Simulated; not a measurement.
# 2H-WSSe 5 layers, 2H (AA') from above and from the side

2H-WSSe 5 layers, 2H (AA'); a = 3.216 Å in the plane. This is the relaxed structure, by PBE with D3(BJ) dispersion.

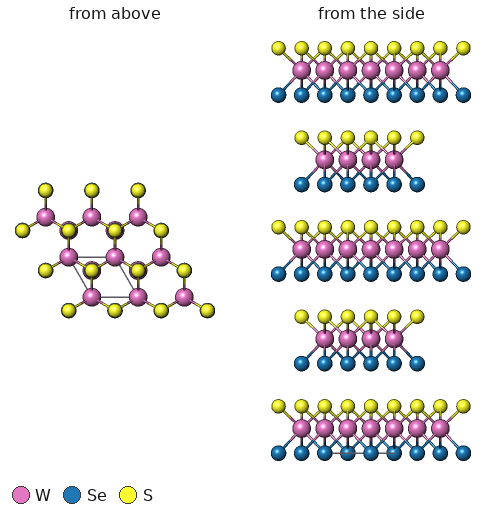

Five layers lie on one another. The gap between them, from the highest nuclei of one to the lowest of the next, measures 2.97 Å, and no bonds cross it. The closest atoms on its two sides are 3.50 Å apart. Each W has three Se and three S neighbours, 2.41–2.53 Å away, at the corners of a trigonal prism. Seen from above, the lower neighbours of W hide right under the upper ones, as in any trigonal prism that stands upright.

The run (cell relaxation, PBE-D3(BJ), WSeS, 15 atoms, k-mesh 12×12×1, cutoff 420 eV) took 26 min on 4 threads of Arm Neoverse V1, shared host.
